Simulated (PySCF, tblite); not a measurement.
**C4H11BrO2Si2: geometry, infrared bands and NMR shifts**

Aim: predict the infrared bands and NMR shifts of C4H11BrO2Si2 (`CO[Si](Br)(/C=C\[SiH3])OC`).

The runs use tblite 0.8.0 and PySCF 2.14.0, with density-fitted response routines of our own; the level of theory stands in each step. All values are computed, except where a source is named. Atoms are numbered from 0 throughout.

**1. The starting structure**

20 atoms, charge 0, multiplicity 1; geometry from: force field or distance geometry start.

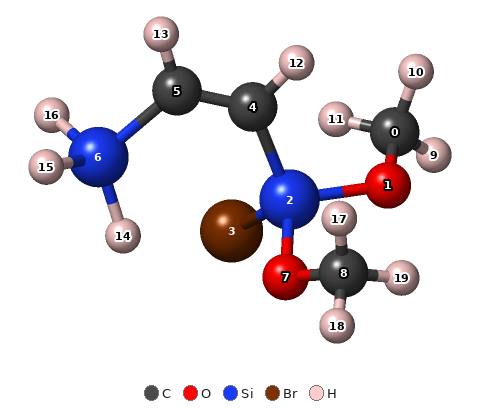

The starting geometry (carbon dark grey, oxygen red, silicon blue, bromine brown, hydrogen pink), atoms numbered; sticks join atoms by distance.

**2. Optimising the geometry with GFN2-xTB**

What the job is given:

```
{"job": {"kind": "relax", "xc": "GFN2-xTB", "basis": "xTB"}, "charge": 0, "multiplicity": 1}
C      0.951600     2.618500    -0.095400
O      1.563200     1.390700    -0.231600
Si     0.370600     0.196200    -0.499300
Br    -0.874900     0.962800    -2.232800
C     -0.572300     0.017200     1.060100
C     -1.728600    -0.590100     1.131700
Si    -2.558900    -1.338300    -0.294900
O      1.212600    -1.231800    -0.914600
C      2.329000    -1.458400    -0.116100
H      1.411300     3.387300    -0.761600
H      0.935800     3.003100     0.961800
H     -0.137200     2.593300    -0.381300
H     -0.141100     0.448700     1.981500
H     -2.204200    -0.649500     2.106800
H     -1.784200    -1.407600    -1.511700
H     -2.852700    -2.742600     0.110700
H     -3.848800    -0.655400    -0.458200
H      2.086300    -1.555000     0.952700
H      2.812000    -2.371700    -0.483500
H      3.025300    -0.606900    -0.327300
```

The run is started by

```
OMP_NUM_THREADS=1 python probes_run.py task.json out
```

The driver reads the jobs from task.json and runs them one after another.

What it wrote:

```text
step      E/eV     max force
  0    -813.57856    3.065
  1    -813.96736    1.175
  2    -814.05981    0.789
  3    -814.10955    0.707
  4    -814.16858    0.597
  5    -814.21516    0.522
  6    -814.26876    0.610
  7    -814.30266    0.527
  8    -814.33741    0.518
  9    -814.37851    0.537
 10    -814.42117    0.580
 11    -814.45547    0.436
 12    -814.48323    0.328
 13    -814.50721    0.352
 14    -814.52988    0.403
 15    -814.55024    0.392
 16    -814.56609    0.319
 17    -814.57954    0.222
 18    -814.58991    0.262
 19    -814.59840    0.263
 20    -814.60619    0.201
 21    -814.61166    0.184
 22    -814.61489    0.114
 23    -814.61707    0.116
 24    -814.61880    0.106
 25    -814.62045    0.104
 26    -814.62193    0.087
 27    -814.62313    0.085
 28    -814.62436    0.099
 29    -814.62600    0.100
 30    -814.62812    0.128
 31    -814.63016    0.128
 32    -814.63159    0.099
 33    -814.63258    0.110
 34    -814.63356    0.099
 35    -814.63476    0.095
 36    -814.63587    0.078
 37    -814.63664    0.064
 38    -814.63725    0.071
 39    -814.63802    0.075
 40    -814.63906    0.082
 41    -814.64025    0.082
 42    -814.64140    0.084
 43    -814.64259    0.078
 44    -814.64419    0.091
 45    -814.64657    0.102
 46    -814.64956    0.140
 47    -814.65271    0.131
 48    -814.65611    0.139
 49    -814.66022    0.166
 50    -814.66525    0.183
 51    -814.67044    0.162
 52    -814.67464    0.146
 53    -814.67766    0.144
 54    -814.67812    0.199
 55    -814.68261    0.164
 56    -814.68556    0.131
 57    -814.69004    0.116
 58    -814.69354    0.110
 59    -814.69675    0.093
 60    -814.69901    0.093
 61    -814.70078    0.081
 62    -814.70211    0.105
 63    -814.70314    0.080
 64    -814.70403    0.068
 65    -814.70494    0.062
 66    -814.70562    0.077
 67    -814.70684    0.075
 68    -814.70771    0.056
 69    -814.70836    0.055
 70    -814.70892    0.064
 71    -814.70959    0.072
 72    -814.71029    0.051
 73    -814.71089    0.052
 74    -814.71141    0.044
 75    -814.71192    0.054
 76    -814.71250    0.058
 77    -814.71310    0.068
 78    -814.71366    0.050
 79    -814.71418    0.055
 80    -814.71471    0.055
 81    -814.71531    0.057
 82    -814.71603    0.060
 83    -814.71670    0.067
 84    -814.71721    0.051
 85    -814.71752    0.040
 86    -814.71777    0.040
 87    -814.71806    0.047
 88    -814.71847    0.059
 89    -814.71897    0.052
 90    -814.71954    0.055
 91    -814.72015    0.051
 92    -814.72083    0.059
 93    -814.72150    0.061
 94    -814.72219    0.085
 95    -814.72287    0.063
 96    -814.72371    0.074
 97    -814.72433    0.061
 98    -814.72509    0.065
 99    -814.72581    0.059
100    -814.72625    0.061
101    -814.72671    0.049
102    -814.72698    0.042
103    -814.72732    0.036
104    -814.72750    0.038
105    -814.72784    0.039
106    -814.72810    0.038
107    -814.72831    0.034
108    -814.72848    0.030
109    -814.72866    0.036
110    -814.72886    0.041
111    -814.72903    0.040
112    -814.72917    0.028
113    -814.72929    0.024
114    -814.72945    0.035
115    -814.72969    0.044
116    -814.73006    0.058
117    -814.73055    0.063
118    -814.73107    0.044
119    -814.73148    0.038
120    -814.73176    0.032
121    -814.73196    0.037
122    -814.73212    0.031
123    -814.73228    0.026
124    -814.73247    0.028
125    -814.73267    0.037
126    -814.73293    0.043
127    -814.73316    0.041
128    -814.73340    0.037
129    -814.73360    0.025
130    -814.73377    0.030
131    -814.73391    0.032
132    -814.73413    0.025
133    -814.73426    0.020
134    -814.73434    0.020
135    -814.73440    0.020
136    -814.73447    0.022
137    -814.73454    0.022
138    -814.73461    0.016
139    -814.73466    0.013
140    -814.73471    0.014
141    -814.73476    0.014
142    -814.73482    0.015
143    -814.73485    0.015
144    -814.73488    0.013
145    -814.73492    0.013
146    -814.73498    0.015
147    -814.73505    0.018
148    -814.73511    0.018
149    -814.73516    0.013
150    -814.73521    0.012
151    -814.73527    0.014
152    -814.73533    0.016
153    -814.73539    0.020
154    -814.73544    0.020
155    -814.73550    0.017
156    -814.73560    0.020
157    -814.73572    0.023
158    -814.73581    0.021
159    -814.73587    0.022
160    -814.73591    0.016
161    -814.73596    0.018
162    -814.73602    0.020
163    -814.73606    0.013
164    -814.73610    0.013
165    -814.73612    0.011
166    -814.73615    0.009
```

Step by step: (not every step is listed)

| step | energy from step 0 (eV) | largest force (eV/Å) |
| --- | --- | --- |
| 0 | 0.0000 | 3.0654 |
| 1 | -0.3888 | 1.1748 |
| 2 | -0.4812 | 0.7892 |
| 3 | -0.5310 | 0.7075 |
| 4 | -0.5900 | 0.5970 |
| 5 | -0.6366 | 0.5217 |
| 6 | -0.6902 | 0.6097 |
| 7 | -0.7241 | 0.5274 |
| 8 | -0.7588 | 0.5178 |
| 23 | -1.0385 | 0.1157 |
| 38 | -1.0587 | 0.0708 |
| 53 | -1.0991 | 0.1443 |
| 68 | -1.1291 | 0.0561 |
| 83 | -1.1381 | 0.0674 |
| 98 | -1.1465 | 0.0646 |
| 113 | -1.1507 | 0.0242 |
| 128 | -1.1548 | 0.0372 |
| 143 | -1.1563 | 0.0152 |
| 158 | -1.1572 | 0.0212 |
| 161 | -1.1574 | 0.0185 |
| 162 | -1.1575 | 0.0199 |
| 163 | -1.1575 | 0.0132 |
| 164 | -1.1575 | 0.0127 |
| 165 | -1.1576 | 0.0108 |
| 166 | -1.1576 | 0.0090 |

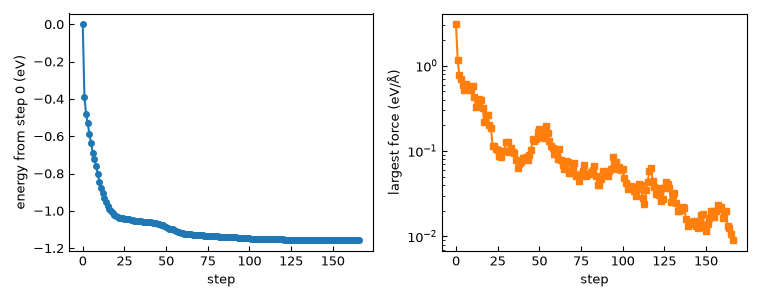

Energy and largest force along the relaxation.

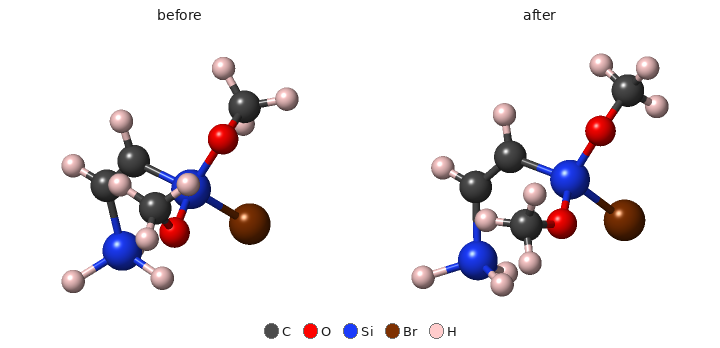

Before and after, at one scale.

Close pairs (by a distance rule), those that changed most:

| bond | before (Å) | after (Å) | change (Å) |
| --- | --- | --- | --- |
| Si2–O7 | 1.709 | 1.609 | -0.100 |
| O1–Si2 | 1.709 | 1.619 | -0.090 |
| C5–Si6 | 1.812 | 1.890 | +0.077 |
| Si2–Br3 | 2.268 | 2.202 | -0.066 |
| Si2–C4 | 1.831 | 1.880 | +0.049 |
| C0–H11 | 1.126 | 1.093 | -0.033 |
| C0–H10 | 1.125 | 1.092 | -0.033 |
| C8–H19 | 1.120 | 1.091 | -0.029 |

The end geometry stands in the next job.

**3. Infrared spectrum with GFN2-xTB**

What the job is given:

```
{"job": {"kind": "ir", "xc": "GFN2-xTB", "basis": "xTB"}, "charge": 0, "multiplicity": 1}
C      1.181902     3.091549    -0.016784
O      1.406361     1.721346    -0.184132
Si     0.325502     0.547522    -0.455897
Br    -0.883972     1.109486    -2.207750
C     -0.759537     0.266506     1.053794
C     -1.711352    -0.656269     1.182103
Si    -2.272866    -1.898952    -0.125827
O      1.107545    -0.729799    -1.044203
C      1.911429    -1.655915    -0.380216
H      2.152383     3.585450     0.010047
H      0.648509     3.284677     0.916554
H      0.593337     3.486459    -0.848740
H     -0.566049     0.935263     1.890140
H     -2.246161    -0.697228     2.126783
H     -1.162573    -2.296791    -0.988743
H     -2.739923    -3.075034     0.616836
H     -3.354354    -1.293097    -0.900886
H      1.366280    -2.106186     0.452955
H      2.182032    -2.429926    -1.098281
H      2.816359    -1.178380    -0.000790
```

What it wrote:

```text
mode    cm-1     km/mol
  1      34.6      1.30
  2      47.7      1.41
  3      64.5      3.47
  4      78.2      0.65
  5      80.7      3.60
  6      99.9      1.28
  7     103.8      0.80
  8     104.8      0.91
  9     123.1      3.53
 10     140.0      0.39
 11     201.9     12.13
 12     233.0      7.05
 13     258.6     45.87
 14     288.6     13.86
 15     323.9     20.76
 16     423.2     20.01
 17     458.1     35.48
 18     531.1      7.76
 19     572.6    100.96
 20     654.7     19.12
 21     689.0    169.58
 22     735.4     62.55
 23     763.4    280.56
 24     781.1    297.41
 25     795.2    105.32
 26     806.5    119.05
 27     835.2    214.40
 28     966.3      0.05
 29    1134.1     14.48
 30    1136.4     85.89
 31    1138.6     37.68
 32    1144.4     25.25
 33    1162.4    169.19
 34    1176.6    170.37
 35    1187.9     20.14
 36    1338.6     11.89
 37    1416.2      0.23
 38    1421.6      5.82
 39    1478.8      5.06
 40    1480.2      3.61
 41    1481.0      3.38
 42    1483.7      3.09
 43    1636.9      4.93
 44    2236.8    414.38
 45    2282.9    190.84
 46    2289.0    266.67
 47    2955.5     29.48
 48    2957.1     29.92
 49    2966.2     22.96
 50    2969.2     59.89
 51    2975.6     35.11
 52    2999.6     59.85
 53    3002.3     18.42
 54    3008.8     21.61
```

The strongest bands and the atoms that carry them (share of the mass-weighted mode):

| cm⁻¹ | km/mol | atoms |
| --- | --- | --- |
| 689 | 169.6 | H12 25 %, H13 21 %, C5 16 %, C4 12 % |
| 763 | 280.6 | H16 52 %, H15 33 % |
| 781 | 297.4 | H14 33 %, H16 31 %, H15 15 %, Si6 13 % |
| 835 | 214.4 | Si2 40 %, C8 15 %, O7 15 % |
| 1177 | 170.4 | O7 50 %, C8 26 % |
| 2237 | 414.4 | H15 96 % |
| 2283 | 190.8 | H16 94 % |
| 2289 | 266.7 | H14 94 % |

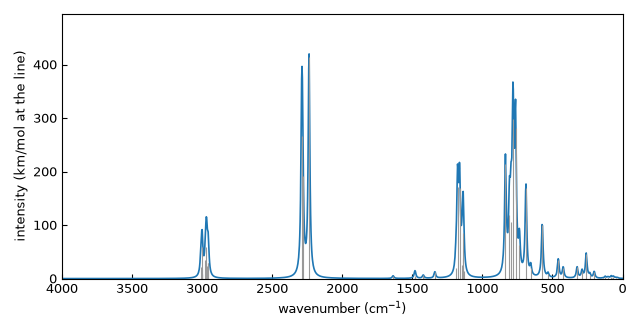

The infrared spectrum from these modes, unscaled. Lines are broadened to a width of 14 cm⁻¹ (Lorentzian).

**4. Shielding tensors: PBE0/pcSseg-1**

The job, as its differences from that of step 3:

```diff
@@ -1,2 +1,2 @@
-{"job": {"kind": "ir", "xc": "GFN2-xTB", "basis": "xTB"}, "charge": 0, "multiplicity": 1}
+{"job": {"kind": "nmr", "xc": "PBE0", "basis": "pcSseg-1"}, "charge": 0, "multiplicity": 1}
 C      1.181902     3.091549    -0.016784
```

Level: GIAO PBE0/pcSseg-1 NMR shielding, non-relativistic, gas phase.

What it wrote:

```text
coarse grid: 78432 points
cycle   1  E = -3461.3386025609  dE = -1.537e-01  |g| = 1.123e+00  |ddm| = 4.144e+00
cycle   2  E = -3461.1469449007  dE =  1.917e-01  |g| = 1.409e+00  |ddm| = 1.830e+00
cycle   3  E = -3461.4832788756  dE = -3.363e-01  |g| = 2.532e-01  |ddm| = 1.370e+00
cycle   4  E = -3461.4937354633  dE = -1.046e-02  |g| = 6.028e-02  |ddm| = 2.200e-01
cycle   5  E = -3461.4945015947  dE = -7.661e-04  |g| = 1.961e-02  |ddm| = 6.791e-02
cycle   6  E = -3461.4945880375  dE = -8.644e-05  |g| = 7.271e-03  |ddm| = 2.269e-02
cycle   7  E = -3461.4946015824  dE = -1.354e-05  |g| = 1.694e-03  |ddm| = 7.556e-03
cycle   8  E = -3461.4946022713  dE = -6.889e-07  |g| = 3.182e-04  |ddm| = 1.644e-03
final grid: 163272 points
cycle   9  E = -3461.4946265666  dE = -1.103e-07  |g| = 3.372e-04  |ddm| = 2.771e-03
cycle  10  E = -3461.4946265530  dE =  1.362e-08  |g| = 4.114e-04  |ddm| = 8.502e-04
cycle  11  E = -3461.4946265981  dE = -4.510e-08  |g| = 4.987e-05  |ddm| = 4.494e-04
cycle  12  E = -3461.4946265985  dE = -4.693e-10  |g| = 1.590e-05  |ddm| = 5.405e-05
converged SCF energy = -3461.4946265985

GIAO shielding tensors (ppm)
atom      isotropic    diamagn.    paramagn.     s11        s22        s33       span
  0 C      134.222     241.859    -107.637    108.132    110.408    184.127     75.996
  1 O      287.978     400.736    -112.758    216.383    306.526    341.026    124.643
  2 Si     382.031     883.096    -501.066    362.476    378.020    405.595     43.119
  3 Br    2573.969    3128.980    -555.010   2344.988   2466.108   2910.813    565.825
  4 C       35.148     265.684    -230.535    -78.857     23.914    160.389    239.246
  5 C       26.946     259.524    -232.579    -99.848      0.261    180.424    280.272
  6 Si     430.542     881.042    -450.500    404.289    428.493    458.844     54.555
  7 O      288.346     399.840    -111.494    233.364    310.302    321.373     88.008
  8 C      134.985     244.276    -109.291    108.706    110.712    185.538     76.832
  9 H       27.723      26.951       0.772     23.096     25.103     34.971     11.875
 10 H       28.023      29.248      -1.225     23.305     25.802     34.964     11.659
 11 H       27.700      28.229      -0.529     22.287     27.458     33.356     11.070
 12 H       24.733      33.909      -9.175     22.766     23.610     27.824      5.058
 13 H       24.153      30.713      -6.560     22.287     23.385     26.785      4.498
 14 H       27.291      30.636      -3.345     23.135     28.584     30.155      7.020
 15 H       27.682      29.003      -1.321     24.430     25.350     33.265      8.835
 16 H       27.425      29.394      -1.969     23.584     27.006     31.683      8.099
 17 H       28.019      31.223      -3.203     23.166     26.685     34.208     11.042
 18 H       27.791      28.310      -0.518     23.419     24.913     35.041     11.622
 19 H       27.800      29.254      -1.455     22.543     25.803     35.053     12.510
```

Wall time 2.6 min (1 thread of Intel Xeon at 2.50GHz, shared host); peak memory 1.1 GiB.

Shifts follow as δ = σ(reference) − σ, with reference shieldings (ppm) from runs at the same level and on the same kind of geometry: 1H TMS 31.72, 13C TMS 186.9, 29Si TMS 349.2, 17O H2O 336.1, 79Br HBr 2622. The references are single molecules in the gas phase, so shifts against H2O, NH3, PH3, H3PO4 or CFCl3 are not on the usual liquid scales and can be off by tens of ppm. Atoms listed in one row are averaged.

| atoms | environment | σ (ppm) | δ (ppm) | δ scaled to CDCl3 |
| --- | --- | --- | --- | --- |
| C5 | alkene CH | 26.9 | 160.0 | 154.2 |
| C4 | alkene CH | 35.1 | 151.8 | 146.2 |
| C0, C8 | methyl carbon bonded to O | 134.6 | 52.3 | 49.2 |
| H13 | hydrogen on an alkene CH | 24.15 | 7.56 | 7.24 |
| H12 | hydrogen on an alkene CH | 24.73 | 6.98 | 6.69 |
| H14, H15, H16 | hydrogen on a silicon bonded to C | 27.47 | 4.25 | – |
| H9, H10, H11, H17, H18, H19 | hydrogen on a methyl carbon bonded to O | 27.84 | 3.87 | 3.76 |
| O1, O7 | oxygen bonded to C, Si | 288.2 | 47.9 | – |
| Si2 | silicon bonded to C, Br, 2 O | 382.0 | -32.9 | – |
| Si6 | silicon bonded to C, 3 H | 430.5 | -81.4 | – |
| Br3 | bromine bonded to Si | 2574 | 48 | – |

The scaled column applies a straight-line fit of computed shieldings to shifts measured in CDCl3, with any fitted terms for Cl, Br or S neighbours (root-mean-square error 0.16 ppm for H, 1.9 ppm for C).

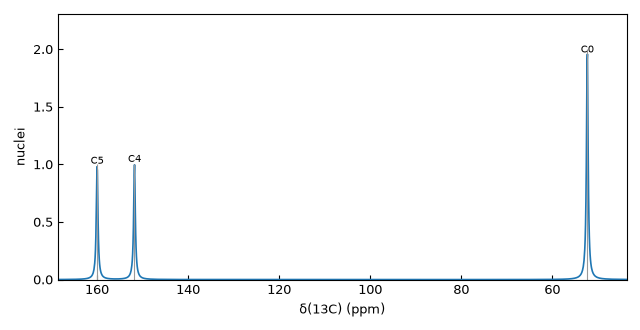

13C lines at the computed shifts, without couplings. Lines are broadened to a width of 0.43 ppm (Lorentzian).

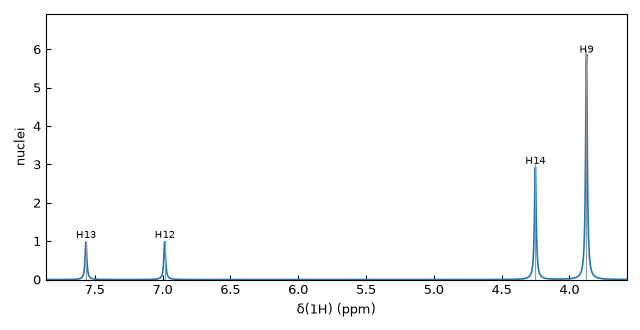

1H lines at the computed shifts, without couplings. Lines are broadened to a width of 0.01 ppm (Lorentzian).

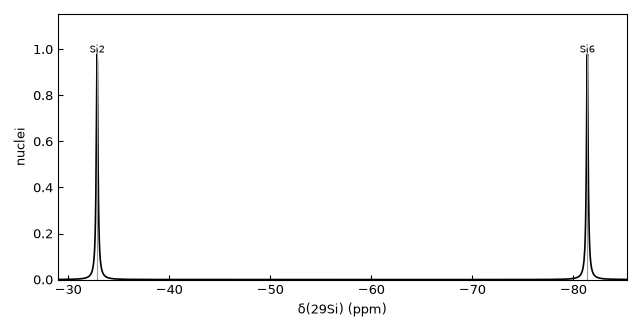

29Si lines at the computed shifts, without couplings. Lines are broadened to a width of 0.19 ppm (Lorentzian).

Charges from the same density, by scheme (e):

| atoms | Mulliken | IAO | Hirshfeld | ESP fit |
| --- | --- | --- | --- | --- |
| C0, C8 | -0.01 | -0.20 | -0.03 | -0.18 |
| O1, O7 | -0.62 | -0.63 | -0.22 | -0.23 |
| Si2 | 1.29 | 1.35 | 0.45 | 0.29 |
| Br3 | -0.39 | -0.28 | -0.11 | -0.13 |
| C4 | -0.47 | -0.46 | -0.14 | -0.14 |
| C5 | -0.38 | -0.37 | -0.12 | -0.33 |
| Si6 | 0.50 | 0.59 | 0.30 | 0.42 |

ESP fit charges:

C0 -0.22; O1 -0.19; Si2 0.29; Br3 -0.13; C4 -0.14; C5 -0.33; Si6 0.42; O7 -0.28; C8 -0.14; H9 0.12; H10 0.11; H11 0.11; H12 0.14; H13 0.17; H14 -0.07; H15 -0.10; H16 -0.08; H17 0.11; H18 0.11; H19 0.10

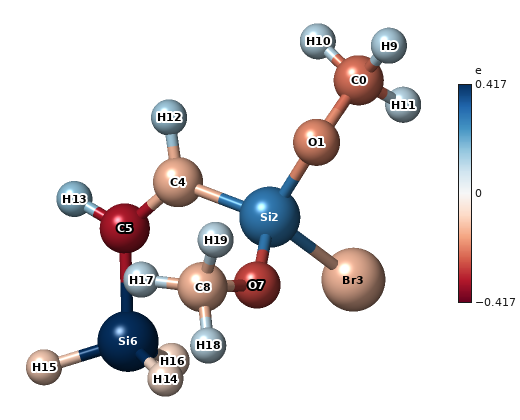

ESP fit charges, as colours on the atoms.

Mayer bond orders: C0–O1 0.89, O1–Si2 1.01, Si2–Br3 0.88, Si2–C4 0.86, C4–C5 1.95, C5–Si6 0.88, Si2–O7 1.04, O7–C8 0.89.

**5. Summary of results**

| quantity | value |
| --- | --- |
| strongest single infrared mode (GFN2-xTB) | 2237 cm⁻¹, 414 km/mol |
| zero-point energy (GFN2-xTB) | 88.1 kcal/mol |
| 13C shifts against TMS (PBE0/pcSseg-1, means over atoms taken as alike) | 160.0, 151.8, 52.3 ppm |
| 1H shifts against TMS (PBE0/pcSseg-1, means over atoms taken as alike) | 7.56, 6.98, 4.25, 3.87 ppm |
| 17O shifts against H2O (PBE0/pcSseg-1, means over atoms taken as alike) | 47.9 ppm |
| 29Si shifts against TMS (PBE0/pcSseg-1) | -32.9, -81.4 ppm |
| 79Br shifts against HBr (PBE0/pcSseg-1) | 48 ppm |

**Reading.** Relaxing lowered the energy by 1.158 eV in 166 steps; the close pair that moved most is Si2–O7, from 1.709 to 1.609 Å. All 54 modes are real, so the xTB geometry is a minimum. The strongest single mode, at 2237 cm⁻¹, moves mainly H15. GFN2-xTB is a fitted tight-binding method: band positions and strengths are rough. Its intensities can rank the bands wrongly. At PBE0/pcSseg-1: The widest tensor belongs to Br3: span 566 ppm, with a paramagnetic part of -555 ppm. Spin-orbit coupling is left out, which matters for shieldings and couplings at and beside the heavy atoms.
